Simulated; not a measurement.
# Sc on the Re(0001) surface

Sc atoms on one face of a Re(0001) slab of four planes, one for every four atoms of the outermost plane. The atoms were relaxed with r²SCAN. Deeper planes are drawn paler.

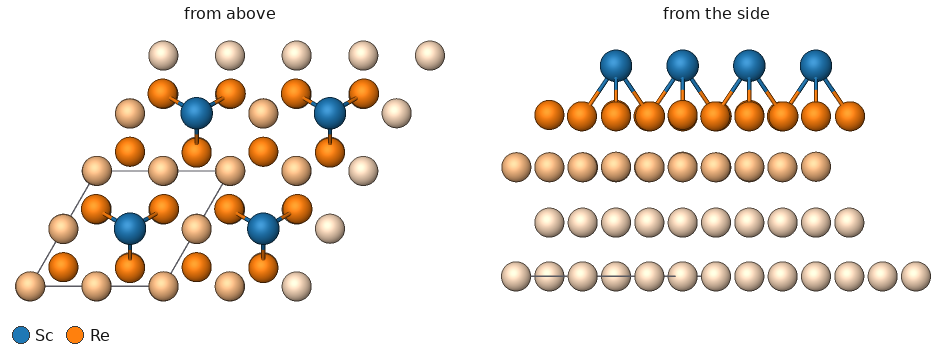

Each Sc sits in a hollow between three atoms, 2.08 Å above the outermost plane of Re, with Sc–Re distances of 2.65 Å. An atom of the second plane lies straight below, which makes it the hcp hollow. Whether another site would be lower in energy isn't told by this run.

The run (relaxation of atoms and DOS, r2SCAN, ScRe16, 17 atoms, k-mesh 6×6×1, cutoff 500 eV) took 8.2 min on 4 threads of Arm Neoverse V2, shared host.
